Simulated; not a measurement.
# V chain started as a zigzag: one chain at several levels of theory

How many channels does the V chain started as a zigzag carry, and how sure is the answer?

Program: an electronic-structure code. Level of theory: DFT PBE, plane waves, PAW; relaxation of a chain's period, in the first sound run; inputs show where later runs differ. Results are calculated unless marked as measured.

### 1. Starting point

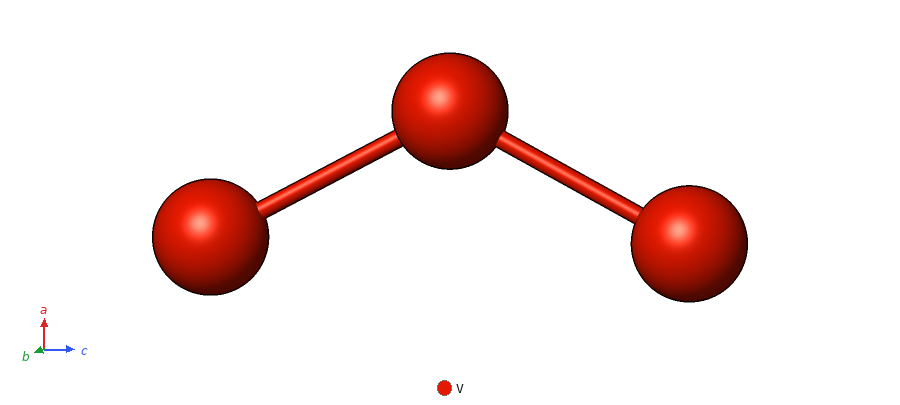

The starting structure, seen from the side, with the c axis across the page (vanadium red). Some periodic images of atoms are drawn too.

The cell holds 2 atoms: 2 V. Its edges and angles: a = 9.000 Å, b = 7.500 Å, c = 5.133 Å, α = 90.0°, β = 90.0°, γ = 90.0°. Vacuum lies along a and b. The structure's axis is c.

### 2. Relaxation of atoms and period, level PBE, cutoff 420 eV

Band widths follow the bond lengths, so the chain is relaxed first. The atoms and the third cell vector are free; the box across stays fixed as vacuum. Moments are seeded so that a magnetic state can form if it lies lower. A Fermi-Dirac smearing is set since the result may be a metal. The pressure printed is a third of the stress's trace over the whole box, vacuum included; only the stress along the axis is relaxed.

Input file input.yaml:

```yaml
crystal:
  lattice:
    - [9.0, 0.0, 0.0]
    - [0.0, 7.5, 0.0]
    - [0.0, 0.0, 5.1334573049]
  atoms:
    - { symbol: V, position: [0.424180343, 0.5, 0.0], spin: 3.0 }
    - { symbol: V, position: [0.575819657, 0.5, 0.5], spin: 3.0 }
magnetization:
  spin_polarized: true
kpoints:
  mp_grid: { grid: [1, 1, 16] }
scf:
  occupations: { method: fermi_dirac, width: 0.05 }
hamiltonian:
  xc: pbe
relax:
  cell: { fix: [a, b, alpha, beta, gamma] }
  max_steps: 60
```

Launch:

```sh
> dft run input.yaml --threads 4 --pin off --max-ram 8192MiB --backend cpu --events-out ev --progress --plain --runs-dir out
```

Numbers of over 12 decimals in the logs are rounded to 6 here.

The log of the run:

```text
Engine: dft, aarch64-unknown-linux-gnu
Pseudopotentials: kind: paw
Pseudopotential: V, paw, valence charge 13, recommended cutoff 420 eV (normal), V.paw
Functional definition: PBE
  parameter kappa = 0.804
  parameter beta = 0.066725
  exchange = pbe_x(kappa = kappa, mu = beta*pi^2/3)
  correlation = pbe_c(beta = beta)
Crystal: 2 atoms, lattice volume = 346.508 Å³
Basis set: ecut = 420 eV, 6775 PW (Γ), exchange–correlation on 128×108×72 points (8 copies of the dense FFT grid, shifted against one another)
Bands: 20, of which v1, the nominal top of the filled ones, is band 13 counted from 1 (12 counted from 0)
Symmetry: 8 space group operations
Space group: Pmma (ITA 51), of the structure as read, at distance tolerance 7.0e-5 Å
Magnetic group: BNS 51.289 (UNI 387), of the structure as read, at distance tolerance 7.0e-5 Å
k-points: 9 of 16
Non-local potential: V, projectors of the file, l = 0: 3, l = 1: 2, l = 2: 3, l = 3: 1
PAW form: soft (Blöchl's): semilocal exchange-correlation on the pseudo side does not see the compensation charge
PAW one-centre angular grid: V, 590 points (default); XC on 64 Gauss nodes
Initial density: superposition of atomic densities (neutral atoms: chi_scale 0, normalization atom)
Starting moments: Σ|m| = 6 μB on 2 of 2 sites
Initial wavefunctions: pseudopotential atomic-orbital guess
Functional: x = pbe(κ = 0.804, μ = 0.219515), c = pbe(β = 0.066725)
SCF iter   1: F=—  HF=-5815.664598 eV  |F-HF|=—  |Δ(HF+E_count)|=         —  Δρ=2.11e-2 (↑2.11e-2 ↓6.35e-3)  dr2=3.79e0  dr2_m=2.98e-1  M=7.190 μB ∫|m|=7.191 μB  β_m=0.30  ethr=3.10e-3  ⟨swp⟩=6.2  Hψ=1698  notcnv=0
Mixer restart at iter 1: flushing history
preconditioner: auto → LDOS  [metal: Δε(μ)=0.019 eV  Ē_g=2.086 eV  σ=0.050 eV  W_gap=0.10  n_scr=34 (ndim 8)  ℏωp=6.3 eV  f_vac=0.610  D(μ)=8.53/eV (n_scr^D=56)]
spin=Collinear: LDOS preconditioning applied to the charge; magnetization (m = ρ↑ − ρ↓) channel mixes plain (no charge-response kernel on spin).
SCF iter   2: F=—  HF=-5815.903340 eV  |F-HF|=—  |Δ(HF+E_count)|=   2.39e-1  Δρ=1.34e-2 (↑1.34e-2 ↓3.96e-3)  dr2=1.57e0  dr2_m=1.30e-1  M=7.360 μB ∫|m|=7.360 μB  β_m=0.55  ethr=3.10e-3  ⟨swp⟩=2.4  Hψ=690  notcnv=0  defer=14
SCF iter   3: F=—  HF=-5816.672779 eV  |F-HF|=—  |Δ(HF+E_count)|=   7.69e-1  Δρ=2.96e-3 (↑2.96e-3 ↓1.84e-3)  dr2=2.59e-2  dr2_m=1.10e-2  M=7.800 μB ∫|m|=7.800 μB  β_m=0.73  ethr=3.10e-3  ⟨swp⟩=3.9  Hψ=917  notcnv=0  defer=15
SCF iter   4: F=—  HF=-5816.823998 eV  |F-HF|=—  |Δ(HF+E_count)|=         —  Δρ=9.36e-4 (↑9.36e-4 ↓6.18e-4)  dr2=2.45e-3  dr2_m=1.36e-3  M=7.983 μB ∫|m|=7.983 μB  β_m=0.73  ethr=9.97e-5  ⟨swp⟩=3.3  Hψ=818  notcnv=0  defer=19
Mixer restart at iter 4: flushing history
SCF iter   5: F=—  HF=-5816.831281 eV  |F-HF|=—  |Δ(HF+E_count)|=   7.28e-3  Δρ=7.17e-4 (↑7.17e-4 ↓4.31e-4)  dr2=1.01e-3  dr2_m=8.95e-4  M=8.053 μB ∫|m|=8.053 μB  β_m=0.86  ethr=9.44e-6  ⟨swp⟩=2.6  Hψ=641  notcnv=0  defer=21
SCF iter   6: F=—  HF=-5816.834507 eV  |F-HF|=—  |Δ(HF+E_count)|=   3.23e-3  Δρ=2.57e-4 (↑2.57e-4 ↓1.57e-4)  dr2=1.80e-4  dr2_m=9.21e-5  M=8.076 μB ∫|m|=8.077 μB  β_m=0.90  ethr=3.87e-6  ⟨swp⟩=2.7  Hψ=675  notcnv=0  defer=21
SCF iter   7: F=—  HF=-5816.835101 eV  |F-HF|=—  |Δ(HF+E_count)|=   5.94e-4  Δρ=7.60e-5 (↑7.60e-5 ↓2.06e-5)  dr2=1.81e-5  dr2_m=5.60e-6  M=8.097 μB ∫|m|=8.097 μB  β_m=0.94  ethr=6.91e-7  ⟨swp⟩=2.1  Hψ=618  notcnv=0  defer=21
SCF iter   8: F=—  HF=-5816.835107 eV  |F-HF|=—  |Δ(HF+E_count)|=   5.47e-6  Δρ=1.58e-5 (↑1.58e-5 ↓1.05e-5)  dr2=4.37e-7  dr2_m=3.47e-7  M=8.097 μB ∫|m|=8.097 μB  β_m=0.97  ethr=6.95e-8  ⟨swp⟩=2.3  Hψ=499  notcnv=0  defer=21
SCF iter   9: F=—  HF=-5816.835108 eV  |F-HF|=—  |Δ(HF+E_count)|=   1.44e-6  Δρ=1.12e-5 (↑1.12e-5 ↓2.72e-6)  dr2=4.21e-7  dr2_m=1.13e-7  M=8.098 μB ∫|m|=8.098 μB  β_m=0.94  ethr=1.68e-9  ⟨swp⟩=2.4  Hψ=602  notcnv=0  defer=21
SCF iter  10: F=—  HF=-5816.835108 eV  |F-HF|=—  |Δ(HF+E_count)|=   4.31e-8  Δρ=2.73e-6 (↑2.73e-6 ↓9.62e-7)  dr2=2.54e-8  dr2_m=6.39e-9  M=8.098 μB ∫|m|=8.098 μB  β_m=0.91  ethr=1.62e-9  ⟨swp⟩=2.5  Hψ=506  notcnv=0  defer=21
SCF iter  11: F=-5816.835108 eV  HF=-5816.835108 eV  |F-HF|=9.64e-10  |Δ(HF+E_count)|=   4.69e-9  Δρ=4.31e-7 (↑4.31e-7 ↓3.22e-7)  dr2=1.15e-9  dr2_m=1.77e-10  M=8.098 μB ∫|m|=8.098 μB  ethr=9.79e-11  ⟨swp⟩=1.7  Hψ=1077  notcnv=0
SCF 1 converged in 11 iterations: F = -5816.835108 eV  dr2 = 1.15e-9
  greatest PAW one-centre occupation: 0.999 electrons in one spin orbital (limit 2), on the V atom at site 1 (counted from 0), in its partial waves of l = 0
relax step   1: F+E_penalty+E_count = -5816.83510806 eV  Δ(F+E_penalty+E_count) = +0.000e0 eV  max|allowed force component| = 7.647e-1 eV/Å  Δτ_max = 0.0000 Å  P = -0.843 GPa  Ω = 346.508 Å³  fix = [a, b, alpha, beta, gamma]  reactions: a -0.577, b -0.212 GPa  (11 SCF iters, dr2 threshold 1.00e-7 eV, accepted)
Crystal: 2 atoms, lattice volume = 339.372 Å³
Basis set: ecut = 420 eV, 6635 PW (Γ), exchange–correlation on 128×108×72 points (8 copies of the dense FFT grid, shifted against one another)
Initial density: handed on by an earlier stage of this run
Starting moments: Σ|m| = 6 μB on 2 of 2 sites; this step starts from the density that it was given
Initial wavefunctions: those handed on with the density
iter 1 solved again at ethr=3.21e-4 eV; its pass at ethr=3.10e-3 eV (dr2=8.35e-2 eV) is discarded
SCF iter   1: F=—  HF=-5816.961162 eV  |F-HF|=—  |Δ(HF+E_count)|=         —  Δρ=5.73e-3 (↑5.73e-3 ↓4.72e-3)  dr2=8.45e-2  dr2_m=6.77e-2  M=8.074 μB ∫|m|=8.074 μB  β_m=0.30  ethr=3.21e-4  ⟨swp⟩=1.0  Hψ=2211  notcnv=0
preconditioner: auto → LDOS  [metal: Δε(μ)=0.010 eV  Ē_g=2.637 eV  σ=0.050 eV  W_gap=0.05  n_scr=34 (ndim 8)  ℏωp=6.4 eV  f_vac=0.663  D(μ)=5.18/eV (n_scr^D=32)]
spin=Collinear: LDOS preconditioning applied to the charge; magnetization (m = ρ↑ − ρ↓) channel mixes plain (no charge-response kernel on spin).
SCF iter   2: F=—  HF=-5816.987371 eV  |F-HF|=—  |Δ(HF+E_count)|=   2.62e-2  Δρ=4.13e-3 (↑4.13e-3 ↓3.02e-3)  dr2=2.88e-2  dr2_m=3.35e-2  M=8.095 μB ∫|m|=8.095 μB  β_m=0.56  ethr=3.21e-4  ⟨swp⟩=2.3  Hψ=487  notcnv=0
SCF iter   3: F=—  HF=-5817.023992 eV  |F-HF|=—  |Δ(HF+E_count)|=   3.66e-2  Δρ=8.41e-4 (↑8.41e-4 ↓4.66e-4)  dr2=1.29e-3  dr2_m=1.12e-3  M=8.121 μB ∫|m|=8.121 μB  β_m=0.67  ethr=1.11e-4  ⟨swp⟩=3.0  Hψ=721  notcnv=0
SCF iter   4: F=—  HF=-5817.026602 eV  |F-HF|=—  |Δ(HF+E_count)|=   2.61e-3  Δρ=2.09e-4 (↑2.09e-4 ↓1.11e-4)  dr2=8.05e-5  dr2_m=6.06e-5  M=8.125 μB ∫|m|=8.125 μB  β_m=0.76  ethr=4.98e-6  ⟨swp⟩=2.4  Hψ=674  notcnv=0
[...]
SCF iter   6: F=—  HF=-5817.085341 eV  |F-HF|=—  |Δ(HF+E_count)|=   8.71e-6  Δρ=1.58e-5 (↑1.58e-5 ↓3.83e-6)  dr2=5.59e-7  dr2_m=2.05e-7  M=8.123 μB ∫|m|=8.123 μB  β_m=0.73  ethr=5.22e-9  ⟨swp⟩=2.2  Hψ=594  notcnv=0
SCF iter   7: F=-5817.085341 eV  HF=-5817.085341 eV  |F-HF|=2.10e-8  |Δ(HF+E_count)|=   2.29e-7  Δρ=3.87e-6 (↑3.87e-6 ↓1.59e-6)  dr2=3.21e-8  dr2_m=1.38e-8  M=8.123 μB ∫|m|=8.123 μB  ethr=7.69e-10  ⟨swp⟩=2.1  Hψ=1196  notcnv=0
SCF 3 converged in 7 iterations: F = -5817.085341 eV  dr2 = 3.21e-8
relax step   3: F+E_penalty+E_count = -5817.08534081 eV  Δ(F+E_penalty+E_count) = -5.845e-2 eV  max|allowed force component| = 2.131e-1 eV/Å  Δτ_max = 0.0139 Å  P = -0.173 GPa  Ω = 326.518 Å³  energy of the carried Pulay correction = +6.043e-4 eV  fix = [a, b, alpha, beta, gamma]  reactions: a +0.033, b -0.200 GPa  (7 SCF iters, dr2 threshold 2.00e-7 eV, accepted)
[...]
relax step   4: F+E_penalty+E_count = -5817.12044225 eV  Δ(F+E_penalty+E_count) = -3.510e-2 eV  max|allowed force component| = 1.840e-1 eV/Å  Δτ_max = 0.0554 Å  P = -0.058 GPa  Ω = 314.626 Å³  energy of the carried Pulay correction = +9.811e-4 eV  fix = [a, b, alpha, beta, gamma]  reactions: a +0.022, b -0.205 GPa  (7 SCF iters, dr2 threshold 2.00e-7 eV, accepted)
[...]
relax step   5: F+E_penalty+E_count = -5817.13118458 eV  Δ(F+E_penalty+E_count) = -1.074e-2 eV  max|allowed force component| = 5.715e-2 eV/Å  Δτ_max = 0.0656 Å  P = -0.148 GPa  Ω = 307.956 Å³  energy of the carried Pulay correction = +1.199e-3 eV  fix = [a, b, alpha, beta, gamma]  reactions: a -0.136, b -0.211 GPa  (7 SCF iters, dr2 threshold 2.00e-7 eV, accepted)
[...]
relax step   6: F+E_penalty+E_count = -5817.13176701 eV  Δ(F+E_penalty+E_count) = -5.824e-4 eV  max|allowed force component| = 1.264e-3 eV/Å  Δτ_max = 0.0066 Å  P = -0.104 GPa  Ω = 307.368 Å³  energy of the carried Pulay correction = +1.218e-3 eV  fix = [a, b, alpha, beta, gamma]  reactions: a -0.096, b -0.210 GPa  (5 SCF iters, dr2 threshold 2.00e-7 eV, accepted)
Basis set: ecut = 420 eV, 5997 PW (Γ), exchange–correlation on 128×108×64 points (8 copies of the dense FFT grid, shifted against one another)
Initial wavefunctions: pseudopotential atomic-orbital guess (no wavefunctions were taken with the density)
iter 1 solved again at ethr=6.75e-7 eV; its pass at ethr=3.10e-3 eV (dr2=1.76e-4 eV) is discarded
SCF iter   1: F=—  HF=-5817.130279 eV  |F-HF|=—  |Δ(HF+E_count)|=         —  Δρ=5.48e-5 (↑5.21e-5 ↓5.48e-5)  dr2=6.43e-6  dr2_m=1.44e-6  M=8.115 μB ∫|m|=8.115 μB  β_m=0.65  ethr=6.75e-7  ⟨swp⟩=3.0  Hψ=2671  notcnv=0
preconditioner: auto → LDOS  [metal: Δε(μ)=0.073 eV  Ē_g=2.712 eV  σ=0.050 eV  W_gap=0.32  n_scr=8 (ndim 8)  ℏωp=6.7 eV  f_vac=0.652  D(μ)=3.17/eV (n_scr^D=8)]
spin=Collinear: LDOS preconditioning applied to the charge; magnetization (m = ρ↑ − ρ↓) channel mixes plain (no charge-response kernel on spin).
SCF iter   2: F=—  HF=-5817.130283 eV  |F-HF|=—  |Δ(HF+E_count)|=   3.63e-6  Δρ=3.30e-5 (↑3.30e-5 ↓2.04e-5)  dr2=5.40e-6  dr2_m=3.83e-7  M=8.116 μB ∫|m|=8.116 μB  β_m=0.58  ethr=2.47e-8  ⟨swp⟩=2.0  Hψ=586  notcnv=0
SCF iter   3: F=—  HF=-5817.130282 eV  |F-HF|=—  |Δ(HF+E_count)|=   8.64e-7  Δρ=9.49e-6 (↑8.66e-6 ↓9.49e-6)  dr2=1.69e-7  dr2_m=1.31e-7  M=8.116 μB ∫|m|=8.116 μB  β_m=0.59  ethr=2.08e-8  ⟨swp⟩=1.5  Hψ=438  notcnv=0
SCF iter   4: F=—  HF=-5817.130282 eV  |F-HF|=—  |Δ(HF+E_count)|=   2.40e-7  Δρ=4.48e-6 (↑3.36e-6 ↓4.48e-6)  dr2=4.72e-8  dr2_m=2.96e-8  M=8.116 μB ∫|m|=8.116 μB  β_m=0.79  ethr=6.49e-10  ⟨swp⟩=2.5  Hψ=655  notcnv=0
SCF iter   5: F=—  HF=-5817.130282 eV  |F-HF|=—  |Δ(HF+E_count)|=   1.39e-7  Δρ=9.81e-7 (↑9.81e-7 ↓3.41e-7)  dr2=2.73e-9  dr2_m=8.14e-10  M=8.116 μB ∫|m|=8.116 μB  β_m=0.77  ethr=1.82e-10  ⟨swp⟩=2.5  Hψ=551  notcnv=0
SCF iter   6: F=—  HF=-5817.130282 eV  |F-HF|=—  |Δ(HF+E_count)|=   3.02e-9  Δρ=2.07e-7 (↑2.07e-7 ↓1.43e-7)  dr2=1.12e-10  dr2_m=5.50e-11  M=8.116 μB ∫|m|=8.116 μB  β_m=0.86  ethr=1.05e-11  ⟨swp⟩=2.1  Hψ=538  notcnv=0
SCF iter   7: F=—  HF=-5817.130282 eV  |F-HF|=—  |Δ(HF+E_count)|=   2.56e-9  Δρ=1.18e-7 (↑1.18e-7 ↓3.40e-8)  dr2=6.41e-11  dr2_m=8.30e-12  M=8.116 μB ∫|m|=8.116 μB  β_m=0.74  ethr=1.00e-12  ⟨swp⟩=3.0  Hψ=650  notcnv=0
SCF iter   8: F=—  HF=-5817.130282 eV  |F-HF|=—  |Δ(HF+E_count)|=  4.37e-11  Δρ=2.29e-8 (↑2.29e-8 ↓8.23e-9)  dr2=1.08e-12  dr2_m=5.18e-13  M=8.116 μB ∫|m|=8.116 μB  β_m=0.85  ethr=1.00e-12  ⟨swp⟩=1.9  Hψ=421  notcnv=0
SCF iter   9: F=-5817.130282 eV  HF=-5817.130282 eV  |F-HF|=0.00e0  |Δ(HF+E_count)|=  3.27e-11  Δρ=8.95e-9 (↑8.95e-9 ↓2.40e-9)  dr2=4.34e-13  dr2_m=3.57e-14  M=8.116 μB ∫|m|=8.116 μB  ethr=1.00e-12  ⟨swp⟩=3.7  Hψ=1255  notcnv=0
SCF 7 converged in 9 iterations: F = -5817.130282 eV  dr2 = 4.34e-13
relax step   7: F+E_penalty+E_count = -5817.13028240 eV  Δ(F+E_penalty+E_count) = +1.485e-3 eV  max|allowed force component| = 1.615e-3 eV/Å  Δτ_max = 0.0000 Å  P = -0.103 GPa  Ω = 307.368 Å³  fix = [a, b, alpha, beta, gamma]  reactions: a -0.094, b -0.209 GPa  stress off target by 4.39e-3 GPa on what of the cell is left free  SCF on the basis re-selected at this cell (its energy is not comparable with the rows above)  (9 SCF iters)
basis re-selected at this cell: Δ(F+E_penalty+E_count) = +1.485e-3 eV, ΔP = +0.001 GPa vs the last step (what re-selecting the basis moved, of the pressure what is left beyond the Pulay correction that the steps carried, after the strain that the cell walked since its last selection, with what the two solves' SCF thresholds leave and, on support functions, any second-order correction that the steps lacked; it is no measure of the basis error at this ecutwfc). The dense FFT grid was sized anew with the basis: this SCF ran on 64×54×32 points, the steps before it on 64×54×36, so part of this shift can come from that change (see relax.cell in the input reference). [rest of the remark cut]
SCF converged after 9 iterations
Magnetization: 8.1158 μB (17.0579 up, 8.9421 down)
Absolute magnetization: 8.1159 μB (∫|ρ↑−ρ↓|, with the PAW one-centre terms)
Spin contamination: 0.0077 ħ² per cell (⟨S²⟩ above its minimum at these occupations)
Per-site moments (μB) at R_I (Å): [(3.010871, 1.077033), (3.010871, 1.077033)]
Free energy (F): -5817.130282 eV
Harris-Foulkes:  -5817.130282 eV  (|F-HF|=0.00e0)
Internal energy: -5817.102382 eV  (E = F + TS)
E sigma→0 (E₀):  -5817.116332 eV
Entropy (-TS):   -0.027900 eV (-13.950 meV/atom)
Fermi energy:    -1.284741 eV
--- Per-component energies (eV) ---
  E_band       = -748.831450
  E_kinetic    = 662.980634
  E_local      = -6146.752673  (includes V_loc(G=0)·N_el)
  E_nonlocal   = -71.461384
  E_hartree    = 2768.174187
  E_xc         = -251.180938
  E_vxc        = -317.573060  (∫ρ·V_xc dr)
  E_paw        = -2236.746579  (= ΣΔE_a)
  E_vpaw       = -412.373826  (= ΣTr[D̂ρ^β])
  E_aug_tail   = 0.000547  (compensation charges beyond the density's cutoff)
  E_ewald      = -542.116177
  E_smearing   = -0.027900  (= −TS)
  E_closure    = -0.000000  (closes the sum)
  Σ components = -5817.130282   (vs F -5817.130282, Δ=0.00e0)
--- Forces (eV/Å), atoms counted from 1 ---
  atom   1  V     -0.00161511     0.00000000     0.00000000
  atom   2  V      0.00161511     0.00000000     0.00000000
  max |Σ_I F_I| component: 0.00e0 eV/Å
--- Stress (GPa, compression-positive) ---
       -0.094324       0.000000       0.000000
        0.000000      -0.209290       0.000000
        0.000000       0.000000      -0.004390
  P = ⅓ Tr σ = -0.1027 GPa (-1.027 kbar)
--- Relaxed structure (6 steps of the walk, 6 accepted, 1 SCFs on fresh bases) ---
  F+E_penalty+E_count = -5817.13028240 eV   max|allowed force component| = 1.615e-3 eV/Å   (the final SCF, on the basis selected at the relaxed cell)
  cell:  # Å, volume = 307.3681 Å³
    - [9.0, 0.0, 0.0]
    - [0.0, 7.5, 0.0]
    - [0.0, 0.0, 4.553602]
  atoms:
    - { symbol: V, position: [0.428996, 0.5, 0.0] }
    - { symbol: V, position: [0.571004, 0.5, 0.5] }
```

Wall time 16 s (4 threads of Arm Neoverse V1, shared host); peak memory 0.64 GiB; 59 s of CPU time.

Relaxation path:

```csv
step,energy less that of the first step (eV),largest force component (eV/Å),pressure (GPa),volume (Å³)
1,0.0000,0.7647,-0.84,346.51
2,-0.1918,0.0794,-0.47,339.37
3,-0.2502,0.2131,-0.17,326.52
4,-0.2853,0.1840,-0.06,314.63
5,-0.2961,0.0572,-0.15,307.96
6,-0.2967,0.0013,-0.10,307.37
7*,-0.2952,0.0016,-0.10,307.37
```

Relaxation steps marked * repeat the geometry before them on a plane-wave basis chosen anew for their cell, so energy and pressure can jump there.

Forces are held to the 8 operations that the run works with; a distortion that breaks them can't arise in this run.

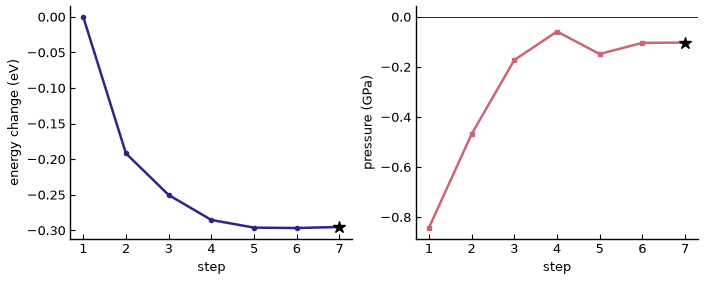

Energy and pressure along the relaxation. Stars mark steps on a basis chosen anew.

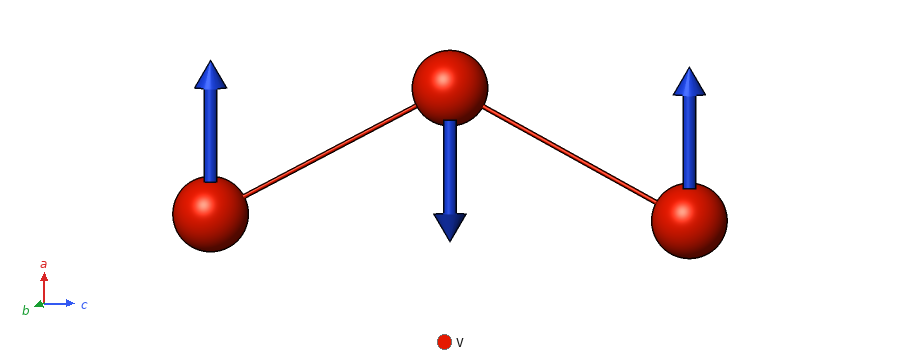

Displacements in the relaxation, exaggerated, measured against the changing cell; the longest in the cell stands for 0.04 Å. Some periodic images of atoms are drawn too.

```csv
cell as run,before,after,change
c (Å),5.133,4.554,-11.3 %
```

The atoms that moved most (Å, along periodic axes as changes of fractional coordinates times the final cell, across vacuum about the mean position):

```csv
atom,dx,dy,dz,length
V1,0.043,0.000,0.000,0.043
V2,-0.043,0.000,0.000,0.043
```

Final coordinates:

```xyz
2
Lattice="9.0000 0.0000 0.0000 0.0000 7.5000 0.0000 0.0000 0.0000 4.5536" Properties=species:S:1:pos:R:3
V     3.8610    3.7500    0.0000
V     5.1390    3.7500    2.2768
```

Numbers from this step:

```yaml
energy_at_zero_smearing: -5817.1163 eV
total_moment: 8.116 μB
absolute_moment: 8.116 μB
cell_length_along_the_wire: 4.554 Å
```

Site moment by atom:

```csv
atom,site moment (μB)
V1,3.01
V2,3.01
```

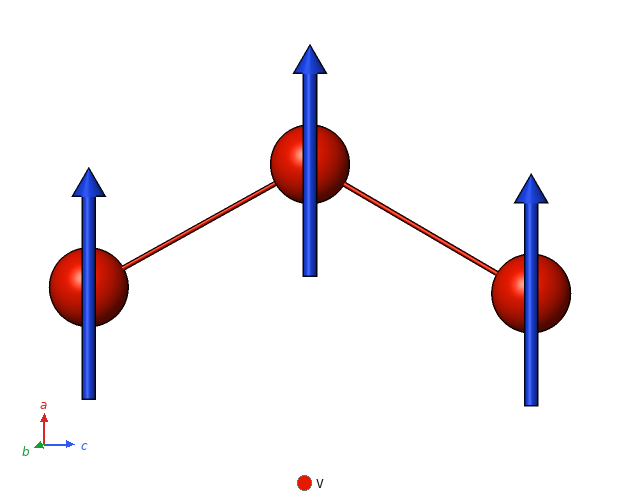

Site moment as arrows, the longest 3.01 μB. Up and down stand for the sign. Arrows give size and sign along the axis of quantisation, drawn up and down the page. Some periodic images of atoms are drawn too.

The cell's length comes to 4.554 Å with an absolute moment of 8.12 μB a cell.

(Part 1 of 4 ends here.)

[Logs are printed without paths, hosts, clocks, repeated set-up lines and the standing remarks that a program may print on its own settings, such as how far it seeks lower states.]

[Hosts, paths, dates, database ids (printed as entryN), source tags and the programs' standing remarks are cut or masked in the printed files.]
